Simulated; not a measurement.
# 6 CH3CN in a periodic box: molecular dynamics

The plan is to see how the packed molecules move, order and perhaps react. The start is relaxed first. Runs: 300 steps of 0.5 fs under a Langevin thermostat at 300 K; 400 steps of 0.5 fs under a Nosé-Hoover thermostat at 300 K. The molecules were packed at random to 0.784 g/cm³.

Program: an electronic-structure code. Level of theory: DFT PBE+D3(BJ), plane waves, PAW, scalar-relativistic, no spin polarisation. These are calculated values, not measurements.

**1. Starting point**

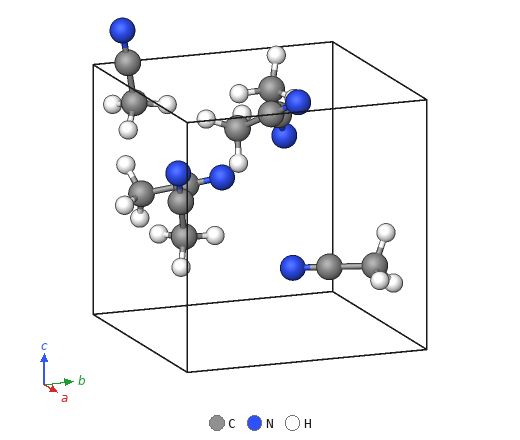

The starting structure, seen slightly off an axis (carbon grey, nitrogen blue, hydrogen white). Each atom of the cell is drawn once.

Its coordinates follow in the input file.

**2. Relaxing the start**

File input.yaml:

```yaml
accuracy: low
crystal:
  lattice:
    - [8.051748, 0.0, 0.0]
    - [0.0, 8.051748, 0.0]
    - [0.0, 0.0, 8.051748]
  atoms:
    - { symbol: C, position: [0.8000935, 0.8330197, 0.2873524] }
    - { symbol: C, position: [0.6974412, 0.6841754, 0.2723985] }
    - { symbol: "N", position: [0.6146386, 0.5641128, 0.2603362] }
    - { symbol: H, position: [0.7913948, 0.883233, 0.4129805] }
    - { symbol: H, position: [0.9296906, 0.8031158, 0.2610883] }
    - { symbol: H, position: [0.7583429, 0.9274735, 0.1995184] }
    - { symbol: C, position: [0.2309547, 0.0534514, 0.8791666] }
    - { symbol: C, position: [0.2684053, 0.0113252, 1.0516153] }
    - { symbol: "N", position: [0.2986141, -0.0226553, 1.1907181] }
    - { symbol: H, position: [0.2387881, 0.187595, 0.8611784] }
    - { symbol: H, position: [0.319406, -0.007044, 0.7961237] }
    - { symbol: H, position: [0.1057946, 0.0122838, 0.847235] }
    - { symbol: C, position: [0.5323825, 0.3656156, 0.817558] }
    - { symbol: C, position: [0.6694524, 0.4517282, 0.8994859] }
    - { symbol: "N", position: [0.7800175, 0.5211895, 0.9655716] }
    - { symbol: H, position: [0.4157086, 0.4304094, 0.8413992] }
    - { symbol: H, position: [0.5534165, 0.3612484, 0.6837] }
    - { symbol: H, position: [0.5223378, 0.2387936, 0.864406] }
    - { symbol: C, position: [0.161647, 0.110721, 0.4932453] }
    - { symbol: C, position: [0.254195, 0.260481, 0.5370922] }
    - { symbol: "N", position: [0.3288471, 0.3812823, 0.5724605] }
    - { symbol: H, position: [0.0931148, 0.1303464, 0.3779299] }
    - { symbol: H, position: [0.2467773, 0.0065748, 0.4763381] }
    - { symbol: H, position: [0.0736921, 0.0797728, 0.5916606] }
    - { symbol: C, position: [0.5760913, 0.1253515, 0.4165954] }
    - { symbol: C, position: [0.6488207, 0.0832888, 0.5773962] }
    - { symbol: "N", position: [0.7074866, 0.0493596, 0.7071033] }
    - { symbol: H, position: [0.5622623, 0.2597494, 0.4053969] }
    - { symbol: H, position: [0.6558788, 0.0810953, 0.3163218] }
    - { symbol: H, position: [0.4540565, 0.0676414, 0.4040857] }
    - { symbol: C, position: [0.2162171, 0.6324558, 0.8772724] }
    - { symbol: C, position: [0.1143541, 0.7018391, 0.7441347] }
    - { symbol: "N", position: [0.0321882, 0.7578059, 0.6367416] }
    - { symbol: H, position: [0.167878, 0.6710494, 0.9979096] }
    - { symbol: H, position: [0.2151748, 0.4970325, 0.8710361] }
    - { symbol: H, position: [0.3441376, 0.6757892, 0.8655244] }
basis:
  ecutwfc: 420.0
kpoints:
  mp_grid: { grid: [1, 1, 1] }
hamiltonian:
  xc: pbe
  dispersion: d3bj
scf:
  occupations: { method: fermi_dirac, width: 0.05 }
  lower_state_search: "off"
relax:
  f_tol: 0.3
  max_steps: 15
  adjacent_minimum: "off"
```

The run is started by

```bash
$ dft run input.yaml --threads 1 --pin off --max-ram 3072MiB --backend cpu --events-out ev --progress --plain --runs-dir out
```

Log, cut to the lines that bear on the results:

```text
Warning: RAYON_NUM_THREADS=1 ignored (pool sized by the plan → 1); use --threads N
[...]
Pseudopotentials: kind: paw
Pseudopotential: C, paw, valence charge 4, recommended cutoff 420 eV (normal), C.paw
Pseudopotential: N, paw, valence charge 5, recommended cutoff 420 eV (normal), N.paw
Pseudopotential: H, paw, valence charge 1, recommended cutoff 420 eV (normal), H.paw
Functional definition: PBE
[...]
Crystal: 36 atoms, lattice volume = 522.000 Å³
Basis set: ecut = 420 eV, 10251 PW (Γ), exchange–correlation on 108×108×108 points (8 copies of the dense FFT grid, shifted against one another)
Bands: 84, of which v1, the nominal top of the filled ones, is band 48 counted from 1 (47 counted from 0)
Symmetry: 1 space group operations
Space group: P1 (ITA 1), of the structure as read, at distance tolerance 8.1e-5 Å
k-points: 1
[...]
SCF iter   1: F=—  HF=-5600.393631 eV  |F-HF|=—  |Δ(HF+E_count)|=         —  Δρ=3.83e-3  dr2=1.71e-1  ethr=1.77e-3  ⟨swp⟩=6.0  Hψ=384  notcnv=0  defer=7
[...]
relax step   1: F+E_penalty+E_count = -5600.36589894 eV  Δ(F+E_penalty+E_count) = +0.000e0 eV  max|allowed force component| = 2.152e0 eV/Å  Δτ_max = 0.0000 Å  (7 SCF iters, dr2 threshold 1.00e-4 eV, accepted)
[...]
relax step   5: F+E_penalty+E_count = -5601.75480501 eV  Δ(F+E_penalty+E_count) = -1.129e-1 eV  max|allowed force component| = 3.706e-1 eV/Å  Δτ_max = 0.1940 Å  (10 SCF iters, accepted)
[...]
relax step   6: F+E_penalty+E_count = -5601.85291919 eV  Δ(F+E_penalty+E_count) = -9.811e-2 eV  max|allowed force component| = 2.093e-1 eV/Å  Δτ_max = 0.2000 Å  (10 SCF iters, accepted)
```

**3. More of the same log: start relaxed**

The log, continued:

```text
preconditioner: auto → Resta (q_TF=auto, 2.057 Å⁻¹)  ε∞=2.3  [insulator: Δε(μ)=6.218 eV  Ē_g=14.157 eV  σ=0.050 eV  W_gap=1.00  n_scr=80 (ndim 8)  ℏωp=15.9 eV  f_vac=0.305  D(μ)=0.00/eV (n_scr^D=0)  ε∞_Penn≈2.3]
relax step   7: F+E_penalty+E_count = -5601.93539784 eV  Δ(F+E_penalty+E_count) = -8.248e-2 eV  max|allowed force component| = 5.398e-1 eV/Å  Δτ_max = 0.1911 Å  (10 SCF iters, accepted)
preconditioner: auto → Resta (q_TF=auto, 2.057 Å⁻¹)  ε∞=2.3  [insulator: Δε(μ)=6.306 eV  Ē_g=14.153 eV  σ=0.050 eV  W_gap=1.00  n_scr=80 (ndim 8)  ℏωp=15.9 eV  f_vac=0.302  D(μ)=0.00/eV (n_scr^D=0)  ε∞_Penn≈2.3]
relax step   8: F+E_penalty+E_count = -5602.00458222 eV  Δ(F+E_penalty+E_count) = -6.918e-2 eV  max|allowed force component| = 6.825e-1 eV/Å  Δτ_max = 0.1941 Å  (6 SCF iters, dr2 threshold 9.29e-5 eV, accepted)
preconditioner: auto → Resta (q_TF=auto, 2.057 Å⁻¹)  ε∞=2.3  [insulator: Δε(μ)=6.387 eV  Ē_g=14.169 eV  σ=0.050 eV  W_gap=1.00  n_scr=80 (ndim 8)  ℏωp=15.9 eV  f_vac=0.300  D(μ)=0.00/eV (n_scr^D=0)  ε∞_Penn≈2.3]
relax step   9: F+E_penalty+E_count = -5602.07139298 eV  Δ(F+E_penalty+E_count) = -6.681e-2 eV  max|allowed force component| = 6.365e-1 eV/Å  Δτ_max = 0.1960 Å  (6 SCF iters, dr2 threshold 1.00e-4 eV, accepted)
preconditioner: auto → Resta (q_TF=auto, 2.057 Å⁻¹)  ε∞=2.3  [insulator: Δε(μ)=6.429 eV  Ē_g=14.179 eV  σ=0.050 eV  W_gap=1.00  n_scr=80 (ndim 8)  ℏωp=15.9 eV  f_vac=0.298  D(μ)=0.00/eV (n_scr^D=0)  ε∞_Penn≈2.3]
relax step  10: F+E_penalty+E_count = -5602.13197838 eV  Δ(F+E_penalty+E_count) = -6.059e-2 eV  max|allowed force component| = 6.119e-1 eV/Å  Δτ_max = 0.1935 Å  (6 SCF iters, dr2 threshold 1.00e-4 eV, accepted)
preconditioner: auto → Resta (q_TF=auto, 2.057 Å⁻¹)  ε∞=2.3  [insulator: Δε(μ)=6.451 eV  Ē_g=14.180 eV  σ=0.050 eV  W_gap=1.00  n_scr=80 (ndim 8)  ℏωp=15.9 eV  f_vac=0.298  D(μ)=0.00/eV (n_scr^D=0)  ε∞_Penn≈2.3]
relax step  11: F+E_penalty+E_count = -5602.18609818 eV  Δ(F+E_penalty+E_count) = -5.412e-2 eV  max|allowed force component| = 3.973e-1 eV/Å  Δτ_max = 0.1930 Å  (7 SCF iters, dr2 threshold 1.00e-4 eV, accepted)
preconditioner: auto → Resta (q_TF=auto, 2.057 Å⁻¹)  ε∞=2.3  [insulator: Δε(μ)=6.482 eV  Ē_g=14.177 eV  σ=0.050 eV  W_gap=1.00  n_scr=80 (ndim 8)  ℏωp=15.9 eV  f_vac=0.299  D(μ)=0.00/eV (n_scr^D=0)  ε∞_Penn≈2.3]
relax step  12: F+E_penalty+E_count = -5602.22442199 eV  Δ(F+E_penalty+E_count) = -3.832e-2 eV  max|allowed force component| = 3.542e-1 eV/Å  Δτ_max = 0.1950 Å  (10 SCF iters, accepted)
preconditioner: auto → Resta (q_TF=auto, 2.057 Å⁻¹)  ε∞=2.3  [insulator: Δε(μ)=6.494 eV  Ē_g=14.172 eV  σ=0.050 eV  W_gap=1.00  n_scr=80 (ndim 8)  ℏωp=15.9 eV  f_vac=0.300  D(μ)=0.00/eV (n_scr^D=0)  ε∞_Penn≈2.3]
relax step  13: F+E_penalty+E_count = -5602.24899073 eV  Δ(F+E_penalty+E_count) = -2.457e-2 eV  max|allowed force component| = 4.000e-1 eV/Å  Δτ_max = 0.1986 Å  (10 SCF iters, accepted)
preconditioner: auto → Resta (q_TF=auto, 2.057 Å⁻¹)  ε∞=2.3  [insulator: Δε(μ)=6.512 eV  Ē_g=14.194 eV  σ=0.050 eV  W_gap=1.00  n_scr=80 (ndim 8)  ℏωp=15.9 eV  f_vac=0.302  D(μ)=0.00/eV (n_scr^D=0)  ε∞_Penn≈2.3]
relax step  14: F+E_penalty+E_count = -5602.27351279 eV  Δ(F+E_penalty+E_count) = -2.452e-2 eV  max|allowed force component| = 3.422e-1 eV/Å  Δτ_max = 0.1939 Å  (6 SCF iters, dr2 threshold 1.00e-4 eV, accepted)
preconditioner: auto → Resta (q_TF=auto, 2.057 Å⁻¹)  ε∞=2.3  [insulator: Δε(μ)=6.520 eV  Ē_g=14.220 eV  σ=0.050 eV  W_gap=1.00  n_scr=80 (ndim 8)  ℏωp=15.9 eV  f_vac=0.301  D(μ)=0.00/eV (n_scr^D=0)  ε∞_Penn≈2.3]
relax step  15: F+E_penalty+E_count = -5602.29942001 eV  Δ(F+E_penalty+E_count) = -2.591e-2 eV  max|allowed force component| = 4.850e-2 eV/Å  Δτ_max = 0.1047 Å  (10 SCF iters, accepted)
Free energy (F): -5602.299420 eV
Harris-Foulkes:  -5602.299420 eV  (|F-HF|=6.94e-8)
Internal energy: -5602.299420 eV  (E = F + TS)
E sigma→0 (E₀):  -5602.299420 eV
Fermi energy:    -0.674291 eV
--- Per-component energies (eV) ---
  E_band       = -848.417028
  E_kinetic    = 2082.877024
  E_local      = -6247.763136  (includes V_loc(G=0)·N_el)
  E_nonlocal   = 647.924849
  E_hartree    = 2116.035884
  E_xc         = -1080.121921
  E_vxc        = -1353.393113  (∫ρ·V_xc dr)
  E_paw        = -1966.770836  (= ΣΔE_a)
  E_vpaw       = -210.110147  (= ΣTr[D̂ρ^β])
  E_aug_tail   = -0.023701  (compensation charges beyond the density's cutoff)
  E_ewald      = -1152.863646
  E_disp       = -1.593938  (pairwise vdW)
  E_smearing   = -0.000000  (= −TS)
  E_closure    = 0.000000  (closes the sum)
  Σ components = -5602.299420   (vs F -5602.299420, Δ=0.00e0)
--- Forces (eV/Å), atoms counted from 1 ---
  atom   1  C      0.00051466     0.00134636     0.00107899
  atom   2  C      0.00448787     0.00038922     0.00575789
  atom   3  N      0.01227023    -0.00646811    -0.00800356
  atom   4  H     -0.00329004    -0.00633315     0.00565773
  atom   5  H      0.00414236    -0.00028118     0.00569949
  atom   6  H      0.00125892    -0.00586536     0.00076728
  atom   7  C      0.00398616    -0.00960935     0.01021679
  atom   8  C     -0.00294056    -0.00583478     0.00680372
  atom   9  N     -0.01768977     0.00583650    -0.01209321
  atom  10  H      0.00484911     0.00308805     0.00066084
  atom  11  H     -0.00932599     0.00932743     0.00256196
  atom  12  H      0.00308680     0.00998237    -0.01003629
  atom  13  C      0.01948564     0.00949480    -0.00646681
  atom  14  C      0.00316993    -0.00786523     0.02916273
  atom  15  N      0.00968944     0.00831714    -0.00085808
  atom  16  H      0.00718362    -0.01018892    -0.01693211
  atom  17  H     -0.00829424    -0.00505390    -0.00233481
[...]
  atom  18  H     -0.00551001     0.01616065    -0.00098305
  atom  19  C      0.00606157     0.00334003     0.00253706
  atom  20  C     -0.00974790     0.00939469     0.01531999
  atom  21  N      0.00855232     0.00107067     0.00202302
  atom  22  H     -0.00455987    -0.00537781     0.00192624
  atom  23  H     -0.01913663    -0.00599118    -0.00771624
  atom  24  H     -0.00981879    -0.00593992    -0.00660241
  atom  25  C     -0.00194911    -0.00113146     0.00244963
  atom  26  C     -0.00094417    -0.00520786    -0.00819858
  atom  27  N     -0.00776621    -0.00672559     0.01912118
  atom  28  H     -0.00441855    -0.00195173    -0.01089776
  atom  29  H     -0.00978420    -0.00664331    -0.00575842
  atom  30  H      0.00270060     0.00290881    -0.00422360
  atom  31  C     -0.02849368    -0.00109982    -0.01429795
  atom  32  C      0.01627585     0.04850171     0.00212197
  atom  33  N     -0.00888944    -0.01087086     0.00192518
  atom  34  H      0.02714335    -0.02237736    -0.00472118
  atom  35  H      0.02670346     0.00057265     0.02282144
  atom  36  H     -0.00878665     0.00119489    -0.01842394
  max |Σ_I F_I| component: 2.16e-4 eV/Å
--- Relaxed structure (15 steps of the walk, 15 accepted, 0 SCFs on fresh bases) ---
  F+E_penalty+E_count = -5602.29942001 eV   max|allowed force component| = 4.850e-2 eV/Å
  atoms:
    - { symbol: C, position: [0.8176435216801008, 0.7475051301910038, 0.28304113143663784] }
    - { symbol: C, position: [0.6754064862636556, 0.6372519034493865, 0.28653363602942045] }
    - { symbol: N, position: [0.5625451373936631, 0.5473220764169503, 0.28726034773819276] }
    - { symbol: H, position: [0.8570794257101704, 0.7792195976049464, 0.40991948516366145] }
    - { symbol: H, position: [0.9213611480818706, 0.6855975849485814, 0.21965571262683758] }
    - { symbol: H, position: [0.7862804189232075, 0.8611492764014996, 0.21445479317878313] }
    - { symbol: C, position: [0.21165025423048178, 0.10114247592454098, 0.9077074478108711] }
    - { symbol: C, position: [0.2538434237766363, 0.008483508289297687, 1.0555986191022657] }
    - { symbol: N, position: [0.2881768536199255, -0.06547072210110474, 1.1748520903093855] }
    - { symbol: H, position: [0.1700775395439522, 0.2263693602323605, 0.9416312111572845] }
    - { symbol: H, position: [0.319662255309892, 0.10801214271940543, 0.8249055851690346] }
    - { symbol: H, position: [0.11018269994275033, 0.03864444864783806, 0.8414227853805017] }
    - { symbol: C, position: [0.6348299962675888, 0.3847446532878042, 0.9051931023490504] }
    - { symbol: C, position: [0.7981307928528335, 0.38272483408938285, 0.9805796945245405] }
    - { symbol: N, position: [0.9279856638181826, 0.3804096328063864, 1.0436808479660709] }
    - { symbol: H, position: [0.5433268585731402, 0.42035576030031885, 0.9999610168147842] }
    - { symbol: H, position: [0.6313913466981754, 0.4752212676191569, 0.8032253749799968] }
    - { symbol: H, position: [0.605438194683618, 0.2612500203673511, 0.8550838434973651] }
    - { symbol: C, position: [0.04791966919900229, 0.1671337803237601, 0.424263612987839] }
    - { symbol: C, position: [0.17465598280138775, 0.25918236590031446, 0.5118013662351909] }
    - { symbol: N, position: [0.27803125733314327, 0.3295122059954999, 0.5836892441696484] }
    - { symbol: H, position: [-0.0004808686111536235, 0.24144528554781286, 0.32039313988377327] }
    - { symbol: H, position: [0.10250570794203984, 0.05219799351333202, 0.3750568712214531] }
    - { symbol: H, position: [-0.052498431877811176, 0.13445170274076862, 0.5104936620251131] }
    - { symbol: C, position: [0.5842043012331322, 0.13782767259164222, 0.3937463664763398] }
    - { symbol: C, position: [0.5867776933781159, 0.06871193061430998, 0.5596210296655681] }
    - { symbol: N, position: [0.5872165630976046, 0.014094732329871164, 0.6933188533942568] }
    - { symbol: H, position: [0.5440474019259587, 0.2682285325474289, 0.3976912097482801] }
    - { symbol: H, position: [0.708351921835539, 0.13268483166101322, 0.33802700389707296] }
    - { symbol: H, position: [0.4969336509405257, 0.06663199991976429, 0.31656003581241804] }
    - { symbol: C, position: [0.24566893455727742, 0.6438112528502066, 0.8334207364773857] }
    - { symbol: C, position: [0.1142174092920075, 0.7195105158276984, 0.7367740545127179] }
    - { symbol: N, position: [0.009854930668888746, 0.782199201799002, 0.6591628817256285] }
    - { symbol: H, position: [0.20244577087269885, 0.6201281470596379, 0.9604869542252883] }
    - { symbol: H, position: [0.2808212965176341, 0.5264508691115705, 0.7730851756272781] }
    - { symbol: H, position: [0.3540137915241648, 0.7265712284712621, 0.8377778766800649] }
```

Run time: 46 s. Hardware: 1 thread of Arm Neoverse V2, shared host; peak memory 0.46 GiB.

Step by step:

```
step  energy from step 1 (eV/cell)  largest force component (eV/Å)
   1                        0.0000                          2.1522
   2                       -0.6386                          0.4054
   3                       -1.0544                          0.4479
   4                       -1.2761                          0.1864
   5                       -1.3889                          0.3706
   6                       -1.4870                          0.2093
   7                       -1.5695                          0.5398
   8                       -1.6387                          0.6825
   9                       -1.7055                          0.6365
  10                       -1.7661                          0.6119
  11                       -1.8202                          0.3973
  12                       -1.8585                          0.3542
  13                       -1.8831                          0.4000
  14                       -1.9076                          0.3422
  15                       -1.9335                          0.0485
```

Step 1 is the start.

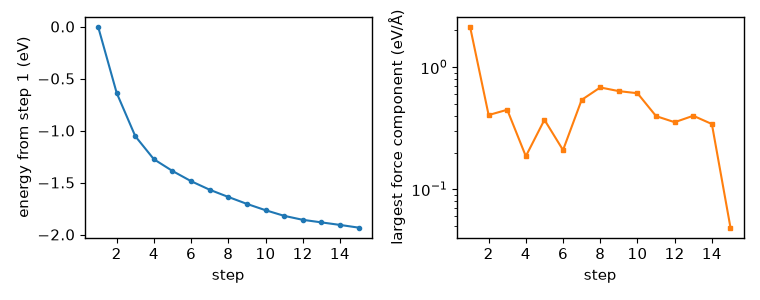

How energy and force went from step to step.

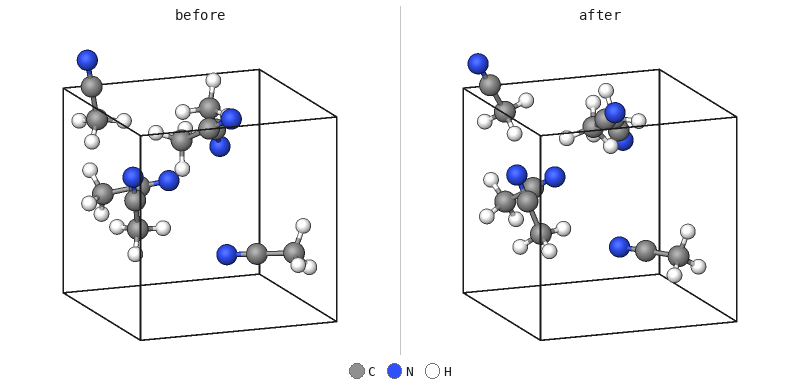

The structure before (left) and after (right), drawn at the same scale. Each atom of the cell is drawn once.

Largest move: N15, 1.76 Å.

**4. Run 1**

300 steps of 0.5 fs under a Langevin thermostat at 300 K, from the relaxed start.

File input.yaml:

```yaml
accuracy: low
crystal:
  lattice:
    - [8.051748, 0.0, 0.0]
    - [0.0, 8.051748, 0.0]
    - [0.0, 0.0, 8.051748]
  atoms:
    - { symbol: C, position: [0.81764352, 0.74750513, 0.28304113] }
    - { symbol: C, position: [0.67540649, 0.6372519, 0.28653364] }
    - { symbol: "N", position: [0.56254514, 0.54732208, 0.28726035] }
    - { symbol: H, position: [0.85707943, 0.7792196, 0.40991949] }
    - { symbol: H, position: [0.92136115, 0.68559758, 0.21965571] }
    - { symbol: H, position: [0.78628042, 0.86114928, 0.21445479] }
    - { symbol: C, position: [0.21165025, 0.10114248, 0.90770745] }
    - { symbol: C, position: [0.25384342, 0.00848351, 1.05559862] }
    - { symbol: "N", position: [0.28817685, -0.06547072, 1.17485209] }
    - { symbol: H, position: [0.17007754, 0.22636936, 0.94163121] }
    - { symbol: H, position: [0.31966226, 0.10801214, 0.82490559] }
    - { symbol: H, position: [0.1101827, 0.03864445, 0.84142279] }
    - { symbol: C, position: [0.63483, 0.38474465, 0.9051931] }
    - { symbol: C, position: [0.79813079, 0.38272483, 0.98057969] }
    - { symbol: "N", position: [0.92798566, 0.38040963, 1.04368085] }
    - { symbol: H, position: [0.54332686, 0.42035576, 0.99996102] }
    - { symbol: H, position: [0.63139135, 0.47522127, 0.80322537] }
    - { symbol: H, position: [0.60543819, 0.26125002, 0.85508384] }
    - { symbol: C, position: [0.04791967, 0.16713378, 0.42426361] }
    - { symbol: C, position: [0.17465598, 0.25918237, 0.51180137] }
    - { symbol: "N", position: [0.27803126, 0.32951221, 0.58368924] }
    - { symbol: H, position: [-0.00048087, 0.24144529, 0.32039314] }
    - { symbol: H, position: [0.10250571, 0.05219799, 0.37505687] }
    - { symbol: H, position: [-0.05249843, 0.1344517, 0.51049366] }
    - { symbol: C, position: [0.5842043, 0.13782767, 0.39374637] }
    - { symbol: C, position: [0.58677769, 0.06871193, 0.55962103] }
    - { symbol: "N", position: [0.58721656, 0.01409473, 0.69331885] }
    - { symbol: H, position: [0.5440474, 0.26822853, 0.39769121] }
    - { symbol: H, position: [0.70835192, 0.13268483, 0.338027] }
    - { symbol: H, position: [0.49693365, 0.066632, 0.31656004] }
    - { symbol: C, position: [0.24566893, 0.64381125, 0.83342074] }
    - { symbol: C, position: [0.11421741, 0.71951052, 0.73677405] }
    - { symbol: "N", position: [0.00985493, 0.7821992, 0.65916288] }
    - { symbol: H, position: [0.20244577, 0.62012815, 0.96048695] }
    - { symbol: H, position: [0.2808213, 0.52645087, 0.77308518] }
    - { symbol: H, position: [0.35401379, 0.72657123, 0.83777788] }
basis:
  ecutwfc: 420.0
kpoints:
  mp_grid: { grid: [1, 1, 1] }
hamiltonian:
  xc: pbe
  dispersion: d3bj
scf:
  occupations: { method: fermi_dirac, width: 0.05 }
  lower_state_search: "off"
md:
  timestep: 0.5
  n_steps: 300
  ensemble: nvt_langevin
  temperature: 300.0
  initial_velocities: maxwell_boltzmann
  seed: 683017
  friction: 0.02
```

The run is started by

```bash
$ dft run input.yaml --threads 1 --pin off --max-ram 3072MiB --backend cpu --events-out ev --progress --plain --runs-dir out
```

Log, cut to the lines that bear on the results:

```text
Warning: md: disabling space-group detection — thermal motion breaks the input geometry's symmetry, so no spatial operation reduces the k-mesh or symmetrises the density; time reversal is kept, so that k and −k are solved as one point where they differ and the mesh holds both, and exact [...]
Warning: RAYON_NUM_THREADS=1 ignored (pool sized by the plan → 1); use --threads N
[...]
[... 3 set-up lines as earlier in the session ...]
[...]
Bands: 84, of which v1, the nominal top of the filled ones, is band 48 counted from 1 (47 counted from 0)
[... 1 set-up line as earlier in the session ...]
k-points: 1
[...]
SCF iter   1: F=—  HF=-5602.277957 eV  |F-HF|=—  |Δ(HF+E_count)|=         —  Δρ=2.80e-3  dr2=5.47e-2  ethr=1.77e-3  ⟨swp⟩=6.0  Hψ=402  notcnv=0  defer=8
[...]
md step     0: t =     0.00 fs  T =   291.7 K  F+E_penalty+E_count = -5602.29942005 eV  E_kin = 1.357230 eV  (10 SCF iters)
[...]
md step     4: t =     2.00 fs  T =   222.1 K  F+E_penalty+E_count = -5601.97266367 eV  E_kin = 1.033421 eV  (8 SCF iters)
md step     5: t =     2.50 fs  T =   203.4 K  F+E_penalty+E_count = -5601.87780720 eV  E_kin = 0.946662 eV  (6 SCF iters)
```

**5. The log goes on: dynamics from the start**

Output, continued, cut to the lines that bear on the results:

```text
md step     6: t =     3.00 fs  T =   188.9 K  F+E_penalty+E_count = -5601.81324962 eV  E_kin = 0.878896 eV  (6 SCF iters)
[...]
md step    23: t =    11.50 fs  T =   161.6 K  F+E_penalty+E_count = -5601.81227137 eV  E_kin = 0.752205 eV  (6 SCF iters)
[...]
md step    40: t =    20.00 fs  T =   187.1 K  F+E_penalty+E_count = -5601.76417849 eV  E_kin = 0.870585 eV  (8 SCF iters)
[...]
  atom   3  N     -1.72136871    -1.27796602     0.29407502
  atom   4  H     -0.48239256     0.76654403     0.01741659
  atom   5  H     -0.66041375    -0.01112819    -0.30651918
  atom   6  H     -0.75192339     0.01560154     1.93473838
  atom   7  C     -2.01387270    -1.14356156     0.34885973
  atom   8  C      0.31439560     0.65038218    -0.09031328
[...]
--- MD trajectory: 300 steps, t = 0.0 → 150.0 fs ---
  final state: T = 311.2 K   F+E_penalty+E_count = -5601.17519733 eV   E_kin = 1.448326 eV
```

Wall time 11 min (1 thread of Arm Neoverse V2, shared host); peak memory 0.47 GiB.

(Continued in part 2 of 3.)
